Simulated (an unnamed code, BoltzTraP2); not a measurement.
**Strain and the band edges of Lu2PN (invented, CuAu-ordered zincblende type)**

Aim: how do the band edges of Lu2PN (invented, CuAu-ordered zincblende type) move and split under small strains? The cell was relaxed beforehand at this level; its volume lies 31.1 % under that of the starting entry.

Method: DFT PBE, scalar-relativistic, plane waves, PAW, in the unnamed code.

### Step 1. Starting point

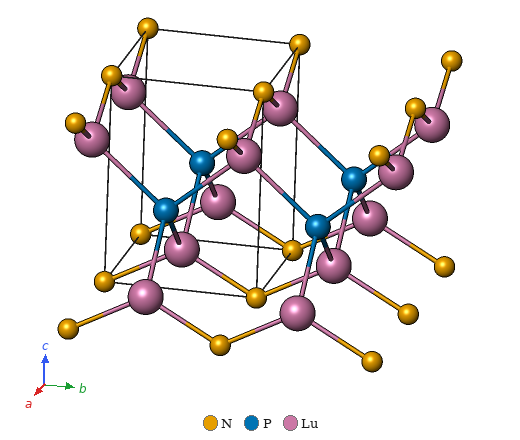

The starting structure, seen slightly off an axis (nitrogen orange, phosphorus blue, lutetium pink). 2×2×1 cells are drawn. Some periodic images of atoms are drawn too.

As a file:

```cif
data_structure
_symmetry_space_group_name_H-M 'P-4m2'
_symmetry_Int_Tables_number 115
_cell_length_a 3.9885
_cell_length_b 3.9885
_cell_length_c 5.5493
_cell_angle_alpha 90.000
_cell_angle_beta 90.000
_cell_angle_gamma 90.000
_cell_volume 88.28
loop_
_atom_site_label
_atom_site_type_symbol
_atom_site_symmetry_multiplicity
_atom_site_Wyckoff_symbol
_atom_site_fract_x
_atom_site_fract_y
_atom_site_fract_z
_atom_site_occupancy
N1 N 1 a 0.00000 0.00000 0.00000 1
P1 P 1 c 0.50000 0.50000 0.50000 1
Lu1 Lu 2 g 0.00000 0.50000 0.19528 1
```

### Step 2. Tight relaxation

The runs that follow take small differences, which need a base closer to rest than an ordinary relaxation gives.

File input.yaml:

```yaml
crystal:
  lattice:
    - [3.988516719, 0.0, 0.0]
    - [0.0, 3.988516719, 0.0]
    - [0.0, 0.0, 5.5492721421]
  atoms:
    - { symbol: "N", position: [0.0, 0.0, 0.0] }
    - { symbol: P, position: [0.5, 0.5, 0.5] }
    - { symbol: Lu, position: [0.0, 0.5, 0.1952788723] }
    - { symbol: Lu, position: [0.5, 0.0, 0.8047211277] }
kpoints:
  mp_grid: { grid: [10, 10, 6] }
hamiltonian:
  xc: pbe
scf:
  occupations: { method: fixed }
output:
  forces: true
  stress: true
  eigenvalues: true
relax:
  adjacent_minimum: "off"
  f_tol: 0.001
  max_steps: 60
  cell: { stress_tol: 0.01 }
```

Started as:

```console
$ dft run input.yaml --threads 2 --pin off --max-ram 5120MiB --backend cpu --events-out ev --progress --plain --runs-dir out
```

Numbers of over 12 decimals in the logs are rounded to 6 here.

What it wrote:

```text
Engine: dft, aarch64-unknown-linux-gnu
Pseudopotentials: kind: paw
Pseudopotential: N, paw, valence charge 5, recommended cutoff 420 eV (normal), N.paw
Pseudopotential: P, paw, valence charge 5, recommended cutoff 420 eV (normal), P.paw
Pseudopotential: Lu, paw, valence charge 25, recommended cutoff 420 eV (normal), Lu.paw
Functional definition: PBE
  parameter kappa = 0.804
[...]
F+E_penalty+E_count = -30609.26433467 eV   max|allowed force component| = 7.937e-5 eV/Å   (the final SCF, on the basis selected at the relaxed cell)
  cell:  # Å, volume = 88.2704 Å³
    - [3.991100, 0, 0]
    - [0, 3.991100, 0.0]
    - [0, 0.0, 5.541531]
  atoms:
    - { symbol: N, position: [0, 0, 0] }
    - { symbol: P, position: [0.500000, 0.500000, 0.500000] }
    - { symbol: Lu, position: [0, 0.500000, 0.195122] }
    - { symbol: Lu, position: [0.500000, 0, 0.804878] }
[key lines of the parts left out:]
SCF converged after 8 iterations
Free energy (F): -30609.264335 eV
Fermi energy:    9.773144 eV
P = ⅓ Tr σ = -0.0007 GPa (-0.007 kbar)
```

It took 1.8 min on 2 threads of Arm Neoverse V2, shared host; peak memory 0.48 GiB; 3.6 min of CPU time.

The steps of the relaxation:

| step | energy less that of the first step (eV) | largest force component (eV/Å) | pressure (GPa) | volume (Å³) |
| --- | --- | --- | --- | --- |
| 1 | 0.0000 | 0.0005 | 0.00 | 88.28 |
| 2 | 0.0000 | 0.0006 | 0.00 | 88.27 |
| 3 | 0.0000 | 0.0014 | 0.00 | 88.27 |
| 4 | 0.0000 | 0.0014 | 0.00 | 88.27 |
| 5 | 0.0000 | 0.0001 | 0.00 | 88.27 |
| 6* | 0.0000 | 0.0001 | 0.00 | 88.27 |

Relaxation steps marked * repeat the geometry before them on a plane-wave basis chosen anew for their cell, so energy and pressure can jump there.

Forces are held to the 8 operations that the run works with; a distortion that breaks them can't arise in this run.

| conventional cell, symmetrised | before | after | change |
| --- | --- | --- | --- |
| a (Å) | 3.989 | 3.991 | +0.1 % |
| b (Å) | 3.989 | 3.991 | +0.1 % |
| c (Å) | 5.549 | 5.542 | -0.1 % |
| volume (Å³/atom) | 22.07 | 22.07 | -0.0 % |

The relaxed structure:

```xyz
4
Lattice="3.9911 0.0000 0.0000 0.0000 3.9911 0.0000 0.0000 0.0000 5.5415" Properties=species:S:1:pos:R:3 pbc="T T T"
N     0.0000    0.0000    0.0000
P     1.9955    1.9955    2.7708
Lu    0.0000    1.9955    1.0813
Lu    1.9955    0.0000    4.4603
```

This step gave:

| Quantity | Value |
| --- | --- |
| free energy | -30609.2643 eV |
| pressure | -7.05e-4 GPa |
| energy per atom | -7652.3161 eV |
| volume per atom | 22.07 Å³ |
| VBM k | 0, -0.5, 0 |
| CBM k | 0, 0, 0 |
| gap on the ground-state mesh | 0.3682 eV |
| direct gap on the ground-state mesh | 0.4045 eV |

### Step 3. Curvature at the band edges

The curvature is taken from levels at small steps around each extremum, in 13 directions and at two step lengths.

File input.yaml:

```yaml
crystal:
  lattice:
    - [3.9910995281, 0.0, 0.0]
    - [0.0, 3.9910995281, 0.0]
    - [0.0, 0.0, 5.5415306974]
  atoms:
    - { symbol: "N", position: [0.0, 0.0, 0.0] }
    - { symbol: P, position: [0.5, 0.5, 0.5] }
    - { symbol: Lu, position: [0.0, 0.5, 0.1951219788] }
    - { symbol: Lu, position: [0.5, 0.0, 0.8048780212] }
kpoints:
  mp_grid: { grid: [10, 10, 6] }
hamiltonian:
  xc: pbe
scf:
  occupations: { method: gaussian, width: 0.01 }
  n_extra_bands: 10
output:
  eigenvalues: true
  eigenstates:
    kpoints:
      - [0.0, 0.0, 0.0]
      - [0.005081626, 0.0, 0.0]
      - [0.0, 0.005081626, 0.0]
      - [0.0, 0.0, 0.007055696]
      - [0.003593252, 0.003593252, 0.0]
      - [0.003593252, -0.003593252, 0.0]
      - [0.003593252, 0.0, 0.004989131]
      - [0.003593252, 0.0, -0.004989131]
      [... 151 more points cut here ...]
checkpoint:
  read: start.run
  write: ck
  compress: false
  write_wavefunctions: false
  write_every: 100000
```

What it wrote:

```text
Warning: checkpoint.read: basis.xc_grid differs: saved 2, current 1 (points along each axis for each point of the dense box; where the key is left out runs that use forces, runs that use the stress, dielectric runs by a finite field, finite-displacement phonons, runs of phonons.displacement_patterns under a GGA or a meta-GGA, phonons by method: dfpt, dielectric runs by the response, runs on support functions, runs on [...]
[...]
--- Band table (eV; the first three rows and the last of 84) ---
  k-point 0: bands = [... 26 lower, 8.1727, 8.3910, 9.7368, 9.7368, 10.1413, 12.8305, 13.4472, 13.9312, ... 6 higher]
  k-point 1: bands = [... 26 lower, 8.1941, 8.1941, 9.6614, 9.6614, 10.6121, 13.0344, 13.7467, 14.0001, ... 6 higher]
  k-point 2: bands = [... 26 lower, 8.2425, 8.2425, 9.5115, 9.5115, 11.2975, 13.5263, 14.1702, 14.2555, ... 6 higher]
  k-point 83: bands = [... 26 lower, 8.3276, 8.3276, 9.0729, 9.4155, 10.8426, 12.1350, 12.9854, 12.9854, ... 6 higher]
[key lines of the parts left out:]
SCF converged after 3 iterations
Free energy (F): -30609.264337 eV
Fermi energy:    9.957334 eV
```

Wall time 41 s (2 threads); peak memory 0.52 GiB; 81 s of CPU time.

Numbers from this step:

| Item | Value |
| --- | --- |
| gap | 0.3682 eV |
| least direct gap at the extrema | 0.4045 eV |

Principal masses from central differences at 0.008 and 0.03 1/Å; none where several bands meet, where no mass tensor could be fitted or where the gap at the point is too small for a parabola. Band extrema:

```
      band  point  k1    k2  k3  valleys in the zone  degeneracy  E - E_VBM (eV)  direct gap there (eV)  m1 (m_e)  m2 (m_e)  m3 (m_e)  DOS mass of one valley (m_e)  conductivity mass (m_e)  non-parabolicity (1/eV)
conduction      Γ   0     0   0                    1           1          0.3682                 0.4045     0.213      0.73      0.73                         0.485                    0.404                        -
   valence      X   0  -0.5   0                    2           1               0                  2.285      1.05      1.05       7.8                          2.05                     1.48                        -
   valence      Γ   0     0   0                    1           2         -0.0363                 0.4045         -         -         -                             -                        -                        -
```

The refined gap is 0.368 eV, within a few meV of the value on the ground-state mesh. Spin–orbit coupling is left out, and with these heavy atoms it can move the edges and change the masses.

### Step 4. Strained cell: uniform, +0.5 %

Uniform scaling of the cell gives the volume potentials and the stiffness against it.

The cell differs from the one that the last finished run ended in (a 3.991 → 4.011 Å, b 3.991 → 4.011 Å, c 5.542 → 5.569 Å).

File input.yaml:

```yaml
crystal:
  lattice:
    - [4.0110550257, 0.0, 0.0]
    - [0.0, 4.0110550257, 0.0]
    - [0.0, 0.0, 5.5692383508]
  atoms:
    - { symbol: "N", position: [0.0, 0.0, 0.0] }
    - { symbol: P, position: [0.5, 0.5, 0.5] }
    - { symbol: Lu, position: [0.0, 0.5, 0.1951219788] }
    - { symbol: Lu, position: [0.5, 0.0, 0.8048780212] }
kpoints:
  mp_grid: { grid: [8, 8, 6] }
hamiltonian:
  xc: pbe
scf:
  occupations: { method: gaussian, width: 0.01 }
  n_extra_bands: 7
output:
  forces: true
  stress: true
  eigenvalues: true
  eigenstates: { kpoints: [[0.0, 0.0, 0.0], [0.0, 0.5, 0.0], [0.5, 0.0, 0.0]] }
  write_potential: true
  volumetric_format: npy
relax:
  adjacent_minimum: "off"
  f_tol: 0.002
  max_steps: 30
```

What it wrote:

```text
[...]
k-point 59: bands = [... 26 lower, 8.1439, 8.1439, 8.8702, 9.2225, 10.6513, 11.9486, 12.7770, 12.7770, ... 3 higher]
--- Relaxed structure (3 steps of the walk, 2 accepted, 0 SCFs on fresh bases) ---
  F+E_penalty+E_count = -30609.25903004 eV   max|allowed force component| = 1.213e-4 eV/Å
  atoms:
    - { symbol: N, position: [0, 0.0, 0] }
    - { symbol: P, position: [0.5, 0.5, 0.500000] }
    - { symbol: Lu, position: [0, 0.5, 0.195277] }
    - { symbol: Lu, position: [0.5, 0.0, 0.804723] }
[key lines of the parts left out:]
SCF converged after 6 iterations
Free energy (F): -30609.259030 eV
Fermi energy:    9.760530 eV
P = ⅓ Tr σ = -1.2356 GPa (-12.356 kbar)
```

Wall time 47 s (2 threads); peak memory 0.44 GiB.

No atom moved by 0.005 Å in the relaxation.

From the run's Fermi level; bands 1 to 30 are filled. Levels at the listed points:

```
 k1   k2  k3  band 28 (eV)  band 29 (eV)  band 30 (eV)  band 31 (eV)  band 32 (eV)  band 33 (eV)
  0    0   0        -1.538       -0.2242       -0.2242        0.1827         2.831         3.458
  0  0.5   0        -1.763        -1.486       -0.1829         2.084         2.652         3.707
0.5    0   0        -1.763        -1.486       -0.1829         2.084         2.652         3.707
```

The pressure is -1.24 GPa.

### Step 5. Strained cell: uniform, -0.5 %

The opposite sign, so that central differences cancel the even orders.

The cell differs from the one that the last finished run ended in (a 4.011 → 3.971 Å, b 4.011 → 3.971 Å, c 5.569 → 5.514 Å).

Changes to input.yaml since step 4:

```diff
@@ -2,5 +2,5 @@
   lattice:
-    - [4.0110550257, 0.0, 0.0]
-    - [0.0, 4.0110550257, 0.0]
-    - [0.0, 0.0, 5.5692383508]
+    - [3.9711440305, 0.0, 0.0]
+    - [0.0, 3.9711440305, 0.0]
+    - [0.0, 0.0, 5.5138230439]
   atoms:
```

What it wrote:

```text
[...]
Crystal: 4 atoms, lattice volume = 86.953 Å³
Basis set: ecut = 420 eV, 1715 PW (Γ), exchange–correlation on 54×54×80 points (8 copies of the dense FFT grid, shifted against one another)
Bands: 37, of which v1, the nominal top of the filled ones, is band 30 counted from 1 (29 counted from 0)
Symmetry: 8 space group operations
[...]
k-point 59: bands = [... 26 lower, 8.5159, 8.5159, 9.2805, 9.6130, 11.0378, 12.3242, 13.1975, 13.1975, ... 3 higher]
--- Relaxed structure (4 steps of the walk, 4 accepted, 0 SCFs on fresh bases) ---
  F+E_penalty+E_count = -30609.25886146 eV   max|allowed force component| = 2.307e-5 eV/Å
  atoms:
    - { symbol: N, position: [0, 0.0, 0.0] }
    - { symbol: P, position: [0.5, 0.5, 0.5] }
    - { symbol: Lu, position: [0, 0.5, 0.194987] }
    - { symbol: Lu, position: [0.5, 0.0, 0.805013] }
[key lines of the parts left out:]
SCF converged after 2 iterations
Free energy (F): -30609.258861 eV
Fermi energy:    10.157912 eV
P = ⅓ Tr σ = 1.3135 GPa (13.135 kbar)
```

The job ended after 51 s (2 threads; peak memory 0.45 GiB).

Hardly anything moved in the relaxation; the energy changed by under 0.2 meV an atom.

From the run's Fermi level; bands 1 to 30 are filled. Levels at the listed points:

| k1 | k2 | k3 | band 28 (eV) | band 29 (eV) | band 30 (eV) | band 31 (eV) | band 32 (eV) | band 33 (eV) |
| --- | --- | --- | --- | --- | --- | --- | --- | --- |
| 0 | 0 | 0 | -1.595 | -0.2161 | -0.2161 | 0.1851 | 2.917 | 3.522 |
| 0 | 0.5 | 0 | -1.806 | -1.525 | -0.1853 | 2.119 | 2.654 | 3.747 |
| 0.5 | 0 | 0 | -1.806 | -1.525 | -0.1853 | 2.119 | 2.654 | 3.747 |

The pressure is 1.31 GPa.

### Step 6. Strained cell: along x, +0.5 %

A stretch along x gives the potentials and stresses for that axis.

The cell differs from the one that the last finished run ended in (a 3.971 → 4.011 Å, b 3.971 → 3.991 Å, c 5.514 → 5.542 Å).

Changes to input.yaml since step 5:

```diff
@@ -2,5 +2,5 @@
   lattice:
-    - [3.9711440305, 0.0, 0.0]
-    - [0.0, 3.9711440305, 0.0]
-    - [0.0, 0.0, 5.5138230439]
+    - [4.0110550257, 0.0, 0.0]
+    - [0.0, 3.9910995281, 0.0]
+    - [0.0, 0.0, 5.5415306974]
   atoms:
```

What it wrote:

```text
[...]
Crystal: 4 atoms, lattice volume = 88.712 Å³
Basis set: ecut = 420 eV, 1739 PW (Γ), exchange–correlation on 54×54×80 points (8 copies of the dense FFT grid, shifted against one another)
Bands: 37, of which v1, the nominal top of the filled ones, is band 30 counted from 1 (29 counted from 0)
Symmetry: 4 space group operations
[...]
k-point 99: bands = [... 26 lower, 8.2594, 8.2735, 9.0034, 9.3500, 10.7819, 12.0825, 12.8999, 12.9185, ... 3 higher]
--- Relaxed structure (4 steps of the walk, 4 accepted, 0 SCFs on fresh bases) ---
  F+E_penalty+E_count = -30609.26339456 eV   max|allowed force component| = 2.721e-4 eV/Å
  atoms:
    - { symbol: N, position: [0.0, 0.0, -0.000354862] }
    - { symbol: P, position: [0.5, 0.5, 0.499489] }
    - { symbol: Lu, position: [0.0, 0.5, 0.195422] }
    - { symbol: Lu, position: [0.5, 0.0, 0.805444] }
[key lines of the parts left out:]
SCF converged after 5 iterations
Free energy (F): -30609.263395 eV
Fermi energy:    9.896963 eV
P = ⅓ Tr σ = -0.4300 GPa (-4.300 kbar)
```

Wall time 1.7 min (2 threads); peak memory 0.52 GiB; 3.3 min of CPU time.

Hardly anything moved in the relaxation; the energy changed by under 0.2 meV an atom.

From the run's Fermi level; bands 1 to 30 are filled. Levels at the listed points:

```
 k1   k2  k3  band 28 (eV)  band 29 (eV)  band 30 (eV)  band 31 (eV)  band 32 (eV)  band 33 (eV)
  0    0   0        -1.558       -0.2526        -0.217         0.183          2.85         3.474
  0  0.5   0        -1.784        -1.488       -0.2101         2.106         2.624         3.727
0.5    0   0        -1.782        -1.505        -0.183         2.065         2.658         3.696
```

### Step 7. Strained cell: along x, -0.5 %

The same strain reversed: the difference of the two runs gives the linear term.

The cell differs from the one that the last finished run ended in (a 4.011 → 3.971 Å).

Changes to input.yaml since step 6:

```diff
@@ -2,3 +2,3 @@
   lattice:
-    - [4.0110550257, 0.0, 0.0]
+    - [3.9711440305, 0.0, 0.0]
     - [0.0, 3.9910995281, 0.0]
```

What it wrote:

```text
[...]
Crystal: 4 atoms, lattice volume = 87.829 Å³
Basis set: ecut = 420 eV, 1719 PW (Γ), exchange–correlation on 54×54×80 points (8 copies of the dense FFT grid, shifted against one another)
Bands: 37, of which v1, the nominal top of the filled ones, is band 30 counted from 1 (29 counted from 0)
Symmetry: 4 space group operations
[...]
k-point 99: bands = [... 26 lower, 8.3823, 8.3969, 9.1433, 9.4819, 10.9043, 12.1875, 13.0517, 13.0724, ... 3 higher]
--- Relaxed structure (4 steps of the walk, 4 accepted, 0 SCFs on fresh bases) ---
  F+E_penalty+E_count = -30609.26336338 eV   max|allowed force component| = 8.348e-5 eV/Å
  atoms:
    - { symbol: N, position: [0.0, 0.0, 0.000371644] }
    - { symbol: P, position: [0.5, 0.5, 0.500512] }
    - { symbol: Lu, position: [0.0, 0.5, 0.194831] }
    - { symbol: Lu, position: [0.5, 0.0, 0.804286] }
[key lines of the parts left out:]
SCF converged after 5 iterations
Free energy (F): -30609.263363 eV
Fermi energy:    10.032182 eV
P = ⅓ Tr σ = 0.4378 GPa (4.378 kbar)
```

The job ended after 1.7 min (2 threads; peak memory 0.53 GiB).

No atom moved by 0.005 Å in the relaxation.

From the run's Fermi level; bands 1 to 30 are filled. Levels at the listed points:

| k1 | k2 | k3 | band 28 (eV) | band 29 (eV) | band 30 (eV) | band 31 (eV) | band 32 (eV) | band 33 (eV) |
| --- | --- | --- | --- | --- | --- | --- | --- | --- |
| 0 | 0 | 0 | -1.588 | -0.2376 | -0.2014 | 0.1712 | 2.883 | 3.492 |
| 0 | 0.5 | 0 | -1.799 | -1.536 | -0.1712 | 2.083 | 2.669 | 3.712 |
| 0.5 | 0 | 0 | -1.801 | -1.52 | -0.199 | 2.125 | 2.635 | 3.745 |

### Step 8. Strained cell: along z, +0.5 %

A stretch along z gives the potentials and stresses for that axis.

The cell differs from the one that the last finished run ended in (a 3.971 → 3.991 Å, c 5.542 → 5.569 Å).

Changes to input.yaml since step 7:

```diff
@@ -2,5 +2,5 @@
   lattice:
-    - [3.9711440305, 0.0, 0.0]
+    - [3.9910995281, 0.0, 0.0]
     - [0.0, 3.9910995281, 0.0]
-    - [0.0, 0.0, 5.5415306974]
+    - [0.0, 0.0, 5.5692383508]
   atoms:
```

What it wrote:

```text
[...]
Crystal: 4 atoms, lattice volume = 88.712 Å³
Basis set: ecut = 420 eV, 1723 PW (Γ), exchange–correlation on 54×54×80 points (8 copies of the dense FFT grid, shifted against one another)
Bands: 37, of which v1, the nominal top of the filled ones, is band 30 counted from 1 (29 counted from 0)
Symmetry: 8 space group operations
[...]
k-point 59: bands = [... 26 lower, 8.2654, 8.2654, 9.0080, 9.3522, 10.7724, 12.0530, 12.9282, 12.9282, ... 3 higher]
--- Relaxed structure (4 steps of the walk, 4 accepted, 0 SCFs on fresh bases) ---
  F+E_penalty+E_count = -30609.26362519 eV   max|allowed force component| = 1.505e-4 eV/Å
  atoms:
    - { symbol: N, position: [0, 0.0, 0.0] }
    - { symbol: P, position: [0.5, 0.5, 0.5] }
    - { symbol: Lu, position: [0, 0.5, 0.195551] }
    - { symbol: Lu, position: [0.5, 0.0, 0.804449] }
[key lines of the parts left out:]
SCF converged after 3 iterations
Free energy (F): -30609.263625 eV
Fermi energy:    9.894218 eV
P = ⅓ Tr σ = -0.4031 GPa (-4.031 kbar)
```

The job ended after 57 s (2 threads; peak memory 0.45 GiB; 1.9 min of CPU time).

[end of part 1 of 2]

[Launcher and loader lines and one remark on files are left out of these logs.]

[Logs are printed without paths, hosts, clocks, repeated set-up lines and the standing remarks that a program may print on its own settings, such as how far it seeks lower states.]

[Hosts, paths, dates, database ids (printed as entryN), source tags and the programs' standing remarks are cut or masked in the printed files.]
